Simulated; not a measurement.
# Layer-resolved density of states of two layers of 1T-PbClBr

The density of states of two layers of 1T-PbClBr, projected onto the atoms of each layer (r²SCAN-D4, 18 × 18 k-points in the plane). Symbols along the top name the layers, the dashed line is the valence edge. The brightest or darkest 1 % of values share one colour.

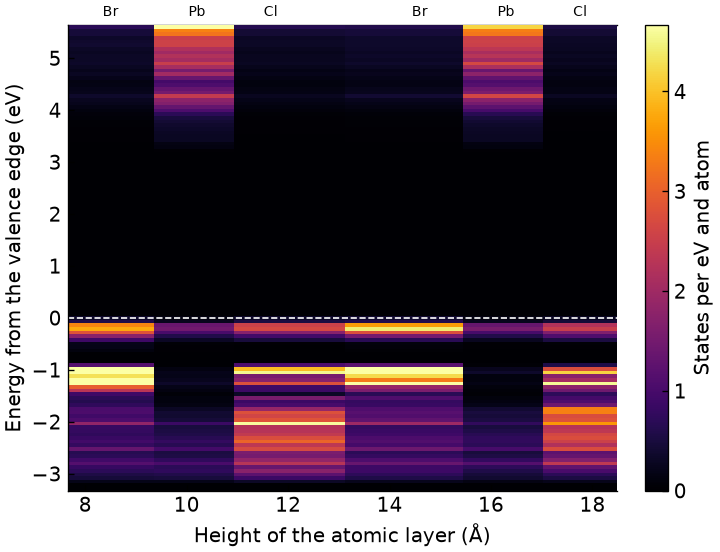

On this mesh of k-points the gap is 3.18 eV, and no layer has states in it. In the top 1 eV of the valence band the Br layer at 14.6 Å has the most states per atom (1.54 per eV), in the lowest 1 eV of the conduction band the Pb layer at 10.2 Å (0.50). Spin–orbit coupling is left out. The sheet is a model: the run doesn't tell whether it can be made.

Unless a measurement is named, the values are calculated.

Cost of the run (SCF and DOS, r2SCAN-D4, PbBrCl, 6 atoms, k-mesh 18×18×1, cutoff 500 eV): 50 s of wall time on 4 threads of Arm Neoverse V2, shared host.
